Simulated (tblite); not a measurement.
Frequency calculation of C3H5F2

- system: C3H5F2, multiplicity 2, SMILES FC[CH]CF
- method: GFN2-xTB harmonic vibrations, gas phase (tblite 0.8.0)

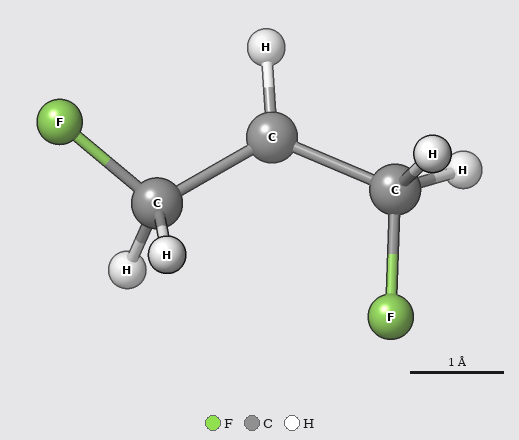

*The input geometry (ball-and-stick view, seen at a tilt).*

Bond lengths as drawn: C–C 1.47 Å, C–F 1.37 to 1.38 Å and C–H 1.07 to 1.11 Å.

### Input file
```
{"job": {"kind": "ir", "xc": "GFN2-xTB", "basis": "xTB"}, "charge": 0, "multiplicity": 2}
F      0.352733    -1.365045     1.430256
C      1.010827    -0.357552     0.760594
C      0.258274     0.092809    -0.423858
C     -1.199466    -0.093269    -0.519976
F     -1.767811     0.846235    -1.347366
H      1.148567     0.448840     1.503801
H      2.001030    -0.746230     0.489868
H      0.775522     0.613384    -1.206818
H     -1.687702    -0.006385     0.460372
H     -1.472128    -1.074902    -0.947408
```

The first line tells a small driver script what to run in tblite; the rest is the geometry in Å.

Run as:
```bash
OMP_NUM_THREADS=1 python <driver script> task.json out
```

### Output
```
mode    cm-1     km/mol
  1      37.5     10.26
  2      58.4     10.76
  3     184.7      4.06
  4     328.8     35.17
  5     370.4     12.19
  6     588.4     15.58
  7     874.8      0.64
  8     914.4      3.82
  9     953.4     28.97
 10    1026.4    117.26
 11    1067.3     28.53
 12    1132.3      4.88
 13    1165.7      4.04
 14    1174.8      6.08
 15    1265.5      8.97
 16    1298.8      6.29
 17    1343.1      3.41
 18    1408.2     12.08
 19    1414.9      4.43
 20    2790.6     20.24
 21    2799.1     13.14
 22    2895.8     14.60
 23    2905.7     22.57
 24    3157.5      5.87
ZPE 186.357  H(298)-E 205.406  G(298)-E 106.221 kJ/mol  S 332.67 J/(mol K)
```

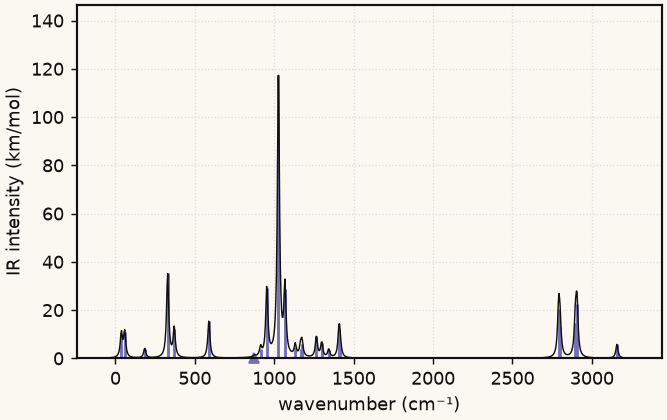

*Harmonic infrared spectrum, unscaled: sticks (degenerate modes added up, dark ones marked on the axis) with a Lorentzian envelope of 16 cm⁻¹ full width, scaled to the tallest stick.*

24 modes from 38 to 3158 cm⁻¹, none imaginary. The strongest line is at 1026 cm⁻¹ (117 km/mol).

### Summary

| quantity | value |
| --- | --- |
| outcome | converged |
| total energy | −499.3971 eV |
| zero-point energy | 44.5400 kcal/mol |
| hardware | 1 CPU thread, shared host |
| peak memory | 0.53 GiB |

Timing: the GFN2-xTB harmonic vibrations run behind this (10 atoms in its input) took 0.35 s on one thread of Arm Neoverse N1. The machine was shared with other jobs, which can slow a run.
